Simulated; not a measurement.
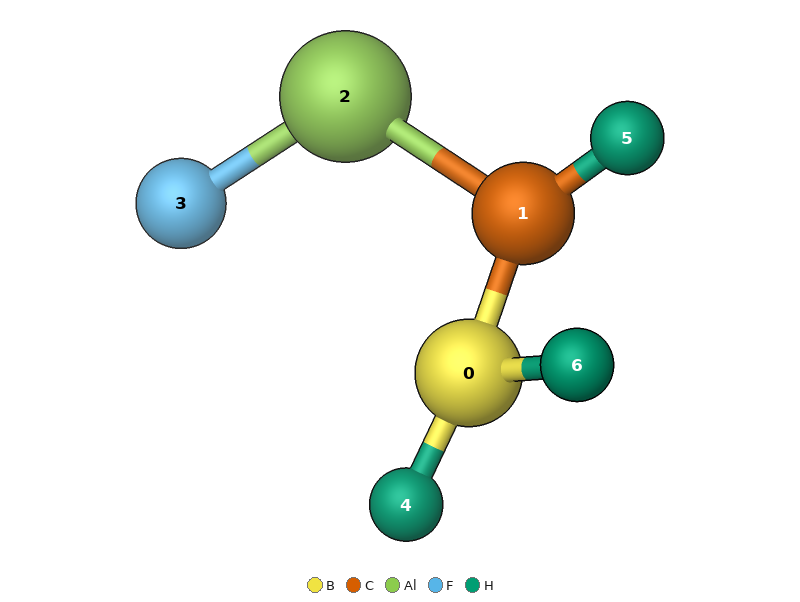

Starting geometry of the run. Atoms are numbered from 0, in the order of the input.

Input file:

```yaml
crystal:
  periodic: [false, false, false]
  atoms:
    - {symbol: B, position_ang: [-1.085079, 1.015399, -0.159116]}
    - {symbol: C, position_ang: [0.066998, 0.827628, 0.532732]}
    - {symbol: Al, position_ang: [0.658465, -0.897282, -0.068563]}
    - {symbol: F, position_ang: [-0.263048, -1.703865, -1.182865]}
    - {symbol: H, position_ang: [-2.056228, 1.042719, -0.819232]}
    - {symbol: H, position_ang: [0.703238, 1.309344, 1.258641]}
    - {symbol: H, position_ang: [-0.773483, 2.038998, 0.262372]}
basis:
  gaussian: {orbitals: def2-SVP}
hamiltonian: {xc: pbe, dispersion: d4}
relax: {f_tol: 0.03, max_steps: 250}
```

It was started with:

```sh
dft run in.yaml --threads 2 --pin off --events-out ev --progress --plain --max-ram 4352MiB
```

Result (its end):

```
mean field -11061.98875904 eV, -406.5205888094 hartree, gradient 1.7e-5 eV, S^2 0.000000; 1 other end points of the search recorded, 0 dependent functions left out
the calculation of the forces begins
reference -11061.98879642 eV, -406.5205901830 hartree; 18, 18 occupied and 57, 57 virtual orbitals, 827 factors
Total energy: -11062.10053386 eV, -406.5246964584 hartree
Atom 0 at    -0.860918     1.342396     0.070666 Å, force     0.010727    -0.024034    -0.002997 eV/Å
Atom 1 at     0.372984     0.788986     0.676825 Å, force     0.002324     0.002111     0.003174 eV/Å
Atom 2 at    -0.093360    -0.592705    -0.397959 Å, force     0.002715     0.004605     0.005966 eV/Å
Atom 3 at    -0.269070    -2.001035    -1.273960 Å, force    -0.000683     0.001020    -0.000400 eV/Å
Atom 4 at    -1.436024     0.511275    -0.789293 Å, force    -0.013658     0.008094    -0.007632 eV/Å
Atom 5 at     1.059467     1.225866     1.409780 Å, force     0.001230     0.002940     0.001122 eV/Å
Atom 6 at    -1.522216     2.358158     0.127910 Å, force    -0.002656     0.005263     0.000767 eV/Å
Dipole moment:     0.035435    -0.131828    -0.044524 e Å
```

Time and hardware: the calculation behind this (7 atoms in its input) took 16 s (wall time) on 2 threads of Arm Neoverse V2. The host was shared with other jobs. The program was a development build.
